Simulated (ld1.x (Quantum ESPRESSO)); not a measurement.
# Pseudopotential generation for Mg: PAW, PBE

Task: generate the file, and judge it by its errors in other configurations, its logarithmic derivatives, its ghosts and its cutoff.

Method: ld1.x (Quantum ESPRESSO) 7.5, PBE, scalar-relativistic.

### 1 The atom and the settings

The settings as typed:

```
element                 : magnesium (Mg, Z = 12)
type                    : PAW
frozen core             : [He]
valence charge          : 10
reference configuration : 2s2 2p6 3s2 3p0
partial waves           : 2s (bound): rcut 0.95, rcutus 1.10 bohr; 3s (bound): rcut 0.95, rcutus 1.10 bohr; 2p (bound): rcut 0.82, rcutus 0.86 bohr; 3p (bound, empty): rcut 0.82, rcutus 0.86 bohr
local potential         : all-electron potential smoothed inside 0.85 bohr (lloc = -1)
core correction         : a·sin(br)/r model core inside 0.95 bohr
augmentation charge     : GAUSS, radius 0.80 bohr
```

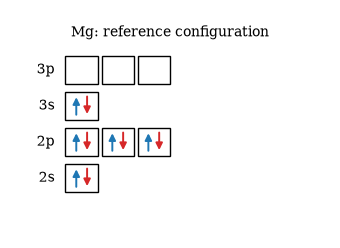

The outer shells as boxes. The arrows follow Hund's rule for the drawing; the calculation itself is spin-unpolarised.

An earlier all-electron run gives the scale for the radii.

All-electron outer shells of the reference configuration (PBE, scalar-relativistic, ld1.x):

```tsv
shell	level (eV)	outermost node (bohr)	outermost maximum (bohr)
1s	-1259.65	–	0.09
2s	-79.85	0.18	0.54
2p	-46.61	–	0.48
3s	-4.70	0.90	2.56
3p	-1.33	0.96	3.46
```

### 2 Generation

Mg.in

```
 &input
   title='Mg', zed=12., rel=1, dft='PBE', iswitch=3,
   config='[Ne] 3s2 3p0',
   nld=2, rlderiv=1.20, eminld=-8.0, emaxld=5.0, deld=0.04
 /
 &inputp
   pseudotype=3, lpaw=.true., tm=.true., lloc=-1, rcloc=0.85,
   nlcc=.true., rcore=0.95,
   which_augfun='GAUSS', rmatch_augfun=0.80,
   file_pseudopw='Mg.UPF', file_wfcaegen='ae.wfc', file_wfcncgen='nc.wfc', file_beta='beta', file_chi='chi', file_wfcusgen='us.wfc'
 /
4
2S  1  0   2.00   0.00  0.95  1.10  0.0
3S  2  0   2.00   0.00  0.95  1.10  0.0
2P  2  1   6.00   0.00  0.82  0.86  0.0
3P  3  1   0.00   0.00  0.82  0.86  0.0
 &test
   configts(1)='2s2 2p6 3s2 3p0'
 /
```

Command:

```
ld1.x < Mg.in > Mg.out
```

Output in Mg.out (without the banner and most projector matrices):

```text
     Program LD1 v.7.5
     --------------------------- All-electron run ----------------------------

     Mg
     scalar relativistic calculation

     atomic number is 12.00
     dft =PBE   lsd =0 sic =0 latt =0  beta=0.20 tr2=1.0E-14
     Exchange-correlation= PBE
                           (   1   4   3   4   0   0   0)
     mesh =1129 r(mesh) = 100.99726 a.u. xmin = -7.00 dx = 0.01250
     1 Ry =  13.60569312 eV, c = 137.03599908

     n l     nl                  e(Ry)          e(Ha)          e(eV)
     1 0     1S 1( 2.00)       -92.5826       -46.2913     -1259.6501
     2 0     2S 1( 2.00)        -5.8685        -2.9343       -79.8453
     2 1     2P 1( 6.00)        -3.4260        -1.7130       -46.6137
     3 0     3S 1( 2.00)        -0.3458        -0.1729        -4.7054
     3 1     3P 1( 0.00)        -0.0978        -0.0489        -1.3300

     final scf error:  8.8E-15 reached in  33 iterations

     Etot =    -400.560618 Ry,    -200.280309 Ha,   -5449.904849 eV

     Ekin =     401.022627 Ry,     200.511314 Ha,    5456.190804 eV
     Encl =    -960.774890 Ry,    -480.387445 Ha,  -13072.008314 eV
     Eh   =     191.866635 Ry,      95.933317 Ha,    2610.478556 eV
     Exc  =     -32.674991 Ry,     -16.337495 Ha,    -444.565895 eV

     normalization and overlap integrals

     s(1S/1S) =  1.000000  <r> =   0.1306  <r2> =    0.0230  r(max) =   0.0854
     s(2S/2S) =  1.000000  <r> =   0.6972  <r2> =    0.5856  r(max) =   0.5434
     s(2P/2P) =  1.000000  <r> =   0.6894  <r2> =    0.6113  r(max) =   0.4796
     s(3S/3S) =  1.000000  <r> =   3.1504  <r2> =   11.6544  r(max) =   2.5602
     s(3P/3P) =  1.000000  <r> =   4.5936  <r2> =   25.5117  r(max) =   3.4559

     ------------------------ End of All-electron run ------------------------

     --------------------- Generating PAW atomic setup --------------------

      Generating local potential from pseudized AE potential:
      Matching radius rcloc =   0.8500

      Local pseudo, rcloc= 0.852 Estimated cut-off energy=    33.19 Ry

      Computing core charge for nlcc:

       r > 0.95 : true rho core
       r < 0.95 : rho core = a sin(br)/r    a=   0.00  b=   3.11

      Integrated core pseudo-charge :   0.00
      Wfc-us  2S rcutus= 1.094  Estimated cut-off energy=    43.11 Ry
      Wfc-us  3S rcutus= 1.094  Estimated cut-off energy=    86.85 Ry
      Wfc-us  2P rcutus= 0.852  Estimated cut-off energy=   108.75 Ry
      Wfc-us  3P rcutus= 0.852  Estimated cut-off energy=   135.11 Ry

     Required augmentation: GAUSS   radius:    0.800000
     Message from routine us2paw:
     GAUSS augmentation functions are ususally harder than BESSEL; use BESSEL instead unless you have discontinuity in local potential

     Estimated PAW energy = -141.290357 Ryd

     The PAW screened D coefficients
     2.13206     0.99516     0.00000     0.00000
     0.99516     0.25096     0.00000     0.00000
     0.00000     0.00000    -3.76089    -0.49885
     0.00000     0.00000    -0.49885    -0.06517

     The PAW descreened D coefficients (US)
     1.46011    -0.10432     0.00000     0.00000
    -0.10432    -0.23788     0.00000     0.00000
     0.00000     0.00000    -0.41490    -0.00367
     0.00000     0.00000    -0.00367     0.00804

     ------------------- End of pseudopotential generation -------------------

     [... the all-electron block is printed once more ...]


     Computing logarithmic derivative in   1.20185
     Computing logarithmic derivative in   1.20185
     Computing the partial wave expansion
     R is outside the sphere for l=    0 j= 0.00
     R is outside the sphere for l=    0 j= 0.00
     R is outside the sphere for l=    1 j= 0.00
     R is outside the sphere for l=    1 j= 0.00

     ---------------------- Testing the pseudopotential ----------------------

     Mg
     scalar relativistic calculation

     atomic number is 12.00   valence charge is 10.00
     dft = SLA  PW   PBX  PBC   lsd =0 sic =0 latt =0  beta=0.20 tr2=1.0E-14
     mesh =1129 r(mesh) = 100.99726 xmin = -7.00 dx = 0.01250

     n l     nl             e AE (Ry)        e PS (Ry)    De AE-PS (Ry)
     1 0     2S   1( 2.00)       -5.86852       -5.86849       -0.00003
     2 1     2P   1( 6.00)       -3.42605       -3.42605        0.00000
     2 0     3S   1( 2.00)       -0.34584       -0.34584       -0.00001
     3 1     3P   1( 0.00)       -0.09776       -0.09775       -0.00000

     eps = 2.0E-16  iter =  6

     Etot =    -400.560618 Ry,    -200.280309 Ha,   -5449.904849 eV
     Etotps =  -141.290508 Ry,     -70.645254 Ha,   -1922.355291 eV

     Ekin =     130.971207 Ry,      65.485603 Ha,    1781.954049 eV
     Encl =    -338.303248 Ry,    -169.151624 Ha,   -4602.850176 eV
     Ehrt =      98.716576 Ry,      49.358288 Ha,    1343.107433 eV
     Ecxc =     -32.675042 Ry,     -16.337521 Ha,    -444.566597 eV
     (Ecc =      -0.000001 Ry,      -0.000000 Ha,      -0.000012 eV)

     ---------------------- End of pseudopotential test ----------------------
```

Wall time 1.1 s (1 thread of Neoverse-V2, shared host). This counts the later configuration tests of the new file too.

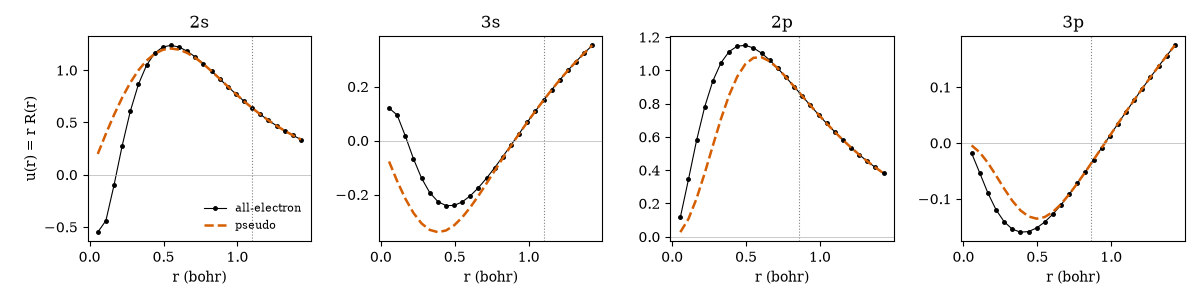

All-electron and pseudo partial waves (2s, 3s, 2p, 3p), with the matching radii dotted. The curves join 26 sampled radii.

### 3 Configuration tests

Mg.test.in

```
 &input
   title='Mg', zed=12., rel=1, dft='PBE', iswitch=2,
   config='[Ne] 3s2 3p0'
 /
 &test
   file_pseudo='Mg.UPF', nconf=8,
   configts(1)='2s2 2p6 3s2 3p0',
   configts(2)='2s2 2p6 3s1 3p0',
   configts(3)='2s2 2p6 3s0 3p0',
   configts(4)='2s2 2p6 3s1.5 3p0',
   configts(5)='2s2 2p6 3s0 3p2',
   configts(6)='2s1 2p6 3s2 3p0',
   configts(7)='2s2 2p5 3s2 3p0',
   configts(8)='2s2 2p6 3s1 3p1'
 /
```

Command:

```
ld1.x < Mg.test.in > Mg.test.out
```

Mg.test.out, the pseudopotential blocks:

```text
     ---------------------- Testing the pseudopotential ----------------------

     Mg
     scalar relativistic calculation

     atomic number is 12.00   valence charge is 10.00
     dft =SLA  PW   PBX  PBC   lsd =0 sic =0 latt =0  beta=0.20 tr2=1.0E-14
     mesh =1129 r(mesh) = 100.99726 xmin = -7.00 dx = 0.01250

     n l     nl             e AE (Ry)        e PS (Ry)    De AE-PS (Ry)
     1 0     2S   1( 2.00)       -5.86852       -5.86849       -0.00003
     2 1     2P   1( 6.00)       -3.42605       -3.42605        0.00000
     2 0     3S   1( 2.00)       -0.34584       -0.34584       -0.00001
     3 1     3P   1( 0.00)       -0.09776       -0.09775       -0.00000

     eps = 2.0E-16  iter =  6

     Etot =    -400.560618 Ry,    -200.280309 Ha,   -5449.904849 eV
     Etotps =  -141.290508 Ry,     -70.645254 Ha,   -1922.355291 eV

     Ekin =     130.971207 Ry,      65.485603 Ha,    1781.954049 eV
     Encl =    -338.303248 Ry,    -169.151624 Ha,   -4602.850176 eV
     Ehrt =      98.716576 Ry,      49.358288 Ha,    1343.107433 eV
     Ecxc =     -32.675042 Ry,     -16.337521 Ha,    -444.566597 eV
     (Ecc =      -0.000001 Ry,      -0.000000 Ha,      -0.000012 eV)

     ---------------------- End of pseudopotential test ----------------------

     ---------------------- Testing the pseudopotential ----------------------

     Mg
     [...]
     n l     nl             e AE (Ry)        e PS (Ry)    De AE-PS (Ry)
     1 0     2S   1( 2.00)       -6.53511       -6.53511       -0.00000
     2 1     2P   1( 6.00)       -4.09209       -4.09212        0.00003
     2 0     3S   1( 1.00)       -0.83627       -0.83626       -0.00001
     3 1     3P   1( 0.00)       -0.51801       -0.51801       -0.00001

     eps = 3.4E-15  iter =  6

     Etot =    -399.975562 Ry,    -199.987781 Ha,   -5441.944747 eV
     Etotps =  -140.705445 Ry,     -70.352722 Ha,   -1914.395104 eV
     dEtot_ae =       0.585057 Ry
     dEtot_ps =       0.585063 Ry,   Delta E=      -0.000006 Ry

     [...]
     ---------------------- End of pseudopotential test ----------------------

     ---------------------- Testing the pseudopotential ----------------------

     Mg
     [...]
     n l     nl             e AE (Ry)        e PS (Ry)    De AE-PS (Ry)
     1 0     2S   1( 2.00)       -7.34754       -7.34758        0.00004
     2 1     2P   1( 6.00)       -4.90276       -4.90283        0.00006
     2 0     3S   1( 0.00)       -1.34541       -1.34540       -0.00001
     3 1     3P   1( 0.00)       -0.94730       -0.94729       -0.00000

     eps = 1.6E-17  iter =  7

     Etot =    -398.871176 Ry,    -199.435588 Ha,   -5426.918820 eV
     Etotps =  -139.601044 Ry,     -69.800522 Ha,   -1899.368971 eV
     dEtot_ae =       1.689442 Ry
     dEtot_ps =       1.689463 Ry,   Delta E=      -0.000021 Ry

     [...]
     ---------------------- End of pseudopotential test ----------------------

     ---------------------- Testing the pseudopotential ----------------------

     Mg
     [...]
     n l     nl             e AE (Ry)        e PS (Ry)    De AE-PS (Ry)
     1 0     2S   1( 2.00)       -6.18174       -6.18172       -0.00002
     2 1     2P   1( 6.00)       -3.73906       -3.73907        0.00001
     2 0     3S   1( 1.50)       -0.58208       -0.58207       -0.00001
     3 1     3P   1( 0.00)       -0.29702       -0.29702       -0.00001

     eps = 3.1E-16  iter =  6

     Etot =    -400.329531 Ry,    -200.164766 Ha,   -5446.760749 eV
     Etotps =  -141.059419 Ry,     -70.529709 Ha,   -1919.211163 eV
     dEtot_ae =       0.231087 Ry
     dEtot_ps =       0.231089 Ry,   Delta E=      -0.000002 Ry

     [...]
     ---------------------- End of pseudopotential test ----------------------

     ---------------------- Testing the pseudopotential ----------------------

     Mg
     [...]
     n l     nl             e AE (Ry)        e PS (Ry)    De AE-PS (Ry)
     1 0     2S   1( 2.00)       -6.15736       -6.15737        0.00001
     2 1     2P   1( 6.00)       -3.71288       -3.71293        0.00006
     2 0     3S   1( 0.00)       -0.47341       -0.47341       -0.00000
     3 1     3P   1( 2.00)       -0.19565       -0.19564       -0.00000

     eps = 4.6E-16  iter =  7

     Etot =    -400.032668 Ry,    -200.016334 Ha,   -5442.721724 eV
     Etotps =  -140.762554 Ry,     -70.381277 Ha,   -1915.172107 eV
     dEtot_ae =       0.527950 Ry
     dEtot_ps =       0.527954 Ry,   Delta E=      -0.000004 Ry

     [...]
     ---------------------- End of pseudopotential test ----------------------

     ---------------------- Testing the pseudopotential ----------------------

     Mg
     [...]
     n l     nl             e AE (Ry)        e PS (Ry)    De AE-PS (Ry)
     1 0     2S   1( 1.00)       -7.61916       -7.61983        0.00067
     2 1     2P   1( 6.00)       -5.19258       -5.19299        0.00041
     2 0     3S   1( 2.00)       -1.04357       -1.04359        0.00002
     3 1     3P   1( 0.00)       -0.65925       -0.65931        0.00006

     eps = 6.2E-16  iter = 10

     Etot =    -393.837640 Ry,    -196.918820 Ha,   -5358.434074 eV
     Etotps =  -134.566910 Ry,     -67.283455 Ha,   -1830.876076 eV
     dEtot_ae =       6.722978 Ry
     dEtot_ps =       6.723598 Ry,   Delta E=      -0.000620 Ry

     [...]
     ---------------------- End of pseudopotential test ----------------------

     ---------------------- Testing the pseudopotential ----------------------

     Mg
     [...]
     n l     nl             e AE (Ry)        e PS (Ry)    De AE-PS (Ry)
     1 0     2S   1( 2.00)       -7.64802       -7.64820        0.00018
     2 1     2P   1( 5.00)       -5.23439       -5.23385       -0.00054
     2 0     3S   1( 2.00)       -1.04395       -1.04395       -0.00000
     3 1     3P   1( 0.00)       -0.66056       -0.66059        0.00003

     eps = 2.0E-15  iter = 12

     Etot =    -396.257874 Ry,    -198.128937 Ha,   -5391.363029 eV
     Etotps =  -136.987540 Ry,     -68.493770 Ha,   -1863.810432 eV
     dEtot_ae =       4.302744 Ry
     dEtot_ps =       4.302968 Ry,   Delta E=      -0.000223 Ry

     [...]
     ---------------------- End of pseudopotential test ----------------------

     ---------------------- Testing the pseudopotential ----------------------

     Mg
     [...]
     n l     nl             e AE (Ry)        e PS (Ry)    De AE-PS (Ry)
     1 0     2S   1( 2.00)       -6.02101       -6.02100       -0.00001
     2 1     2P   1( 6.00)       -3.57762       -3.57765        0.00003
     2 0     3S   1( 1.00)       -0.41683       -0.41682       -0.00000
     3 1     3P   1( 1.00)       -0.15220       -0.15219       -0.00000

     eps = 6.1E-15  iter =  4

     Etot =    -400.304013 Ry,    -200.152006 Ha,   -5446.413551 eV
     Etotps =  -141.033899 Ry,     -70.516950 Ha,   -1918.863951 eV
     dEtot_ae =       0.256606 Ry
     dEtot_ps =       0.256609 Ry,   Delta E=      -0.000003 Ry

     [...]
     ---------------------- End of pseudopotential test ----------------------
```

Energies count from the reference configuration 2s2 2p6 3s2 3p0; the error is all-electron less pseudo.

```tsv
valence configuration	charge	ΔE all-electron (eV)	error AE − PS (meV)
2s2 2p6 3s1 3p0	+1	7.960	-0.1
2s2 2p6 3s0 3p0	+2	22.986	-0.3
2s2 2p6 3s1.5 3p0	+0.5	3.144	0.0
2s2 2p6 3s0 3p2	0	7.183	-0.1
2s1 2p6 3s2 3p0	+1	91.471	-8.4
2s2 2p5 3s2 3p0	+1	58.542	-3.0
2s2 2p6 3s1 3p1	0	3.491	0.0
```

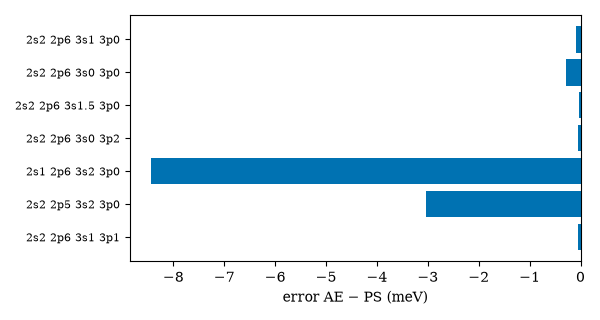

Error of the potential in each test configuration.

### 4 Scattering by logarithmic derivatives

Taken from the files of the generation run. The phase is arctan(r·u′/u) with u = r·R, unwrapped, with energies in Ry. A pole is an energy at which the radial function vanishes at the test radius. The pseudo phase is shifted by a multiple of π to meet the all-electron one at the reference energy. Levels narrower than the energy grid can be missing from the poles. The last column is the largest difference on the grid between −1 and +1 Ry.

```tsv
channel	radius (bohr)	reference (Ry)	poles AE	poles PS	window around the reference with phases within 0.05 rad (Ry)	largest difference near zero (rad)
s	1.20	-0.35	-4.43	-4.43	the whole range	0.000
p	1.20	-0.10	-2.10	-2.10	the whole range	0.000
```

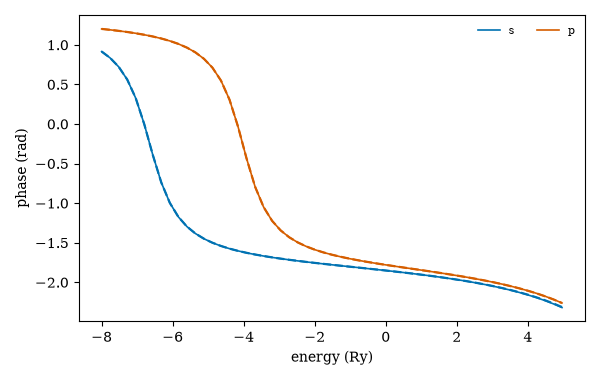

Phases by channel: all-electron solid, pseudo dashed.

### 5 Cutoff and ghost test in a Bessel basis

A separate test, outside the generator: the pseudo-atom's Hamiltonian at the reference potential is diagonalised in spherical Bessel functions j_l(qr) that vanish at 20 bohr, with q² up to the cutoff.

All-electron valence levels (Ry): 2s -5.8685, 3s -0.3458, 2p -3.4261, 3p -0.0978. The lowest levels of each channel (Ry) by cutoff; the last column sums, over occupied levels, occupation times the distance from the level at 400 Ry. A positive value at high cutoff is not a bound level.

```
cutoff (Ry)     s #1     s #2     p #1     p #2    d #1    f #1  Σ f·Δε (mRy)
          8  -4.8261  -0.2557  -0.5181   0.0024  0.0531  0.1080       19713.2
         21  -5.7697  -0.3214  -1.4417  -0.0395  0.0530  0.1080       12152.9
         45  -5.8672  -0.3406  -2.9042  -0.0828  0.0530  0.1080        3144.3
         80  -5.8684  -0.3458  -3.3979  -0.0967  0.0530  0.1080         169.7
        110  -5.8685  -0.3458  -3.4248  -0.0977  0.0530  0.1080           7.6
        140  -5.8685  -0.3458  -3.4251  -0.0977  0.0530  0.1080           5.5
        200  -5.8685  -0.3458  -3.4259  -0.0977  0.0530  0.1080           0.6
        260  -5.8685  -0.3458  -3.4260  -0.0977  0.0530  0.1080           0.4
        400  -5.8685  -0.3458  -3.4260  -0.0977  0.0530  0.1080           0.0
```

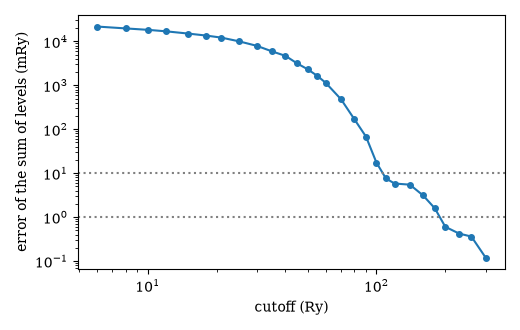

Occupation-weighted error of the valence levels against the cutoff; the dotted lines mark 10 and 1 mRy.

The sum stays within 10 mRy from 110 Ry and within 1 mRy from 200 Ry. The sum leaves out empty levels, which can need more. Ghost test: no level below the all-electron spectrum of its channel (s, p, d, f tested).

### 6 Summary of results

```
                                                quantity                          value
               cutoffs for 10 and 1 mRy, occupied levels              110 Ry and 200 Ry
                                            bound ghosts                     none found
                            largest test error (AE − PS)  -8.4 meV, for 2s1 2p6 3s2 3p0
largest phase difference near zero energy, channels read                      0.000 rad
         lowest eigenvalue of the overlap (Bessel basis)                      0.062 (s)
```

What this shows: By total energies transferability is good: the largest error is 8.4 meV on 91.5 eV, for 2s1 2p6 3s2 3p0. It counts as hard, with 110 Ry needed at the looser tolerance. The slowest occupied level is 2p: taken alone it needs 120 Ry to come within 1 mRy, against 70 Ry for 3s. The Bessel-basis test finds no level below the valence levels. Near zero energy the phases of the channels with partial waves agree within 0.001 rad.
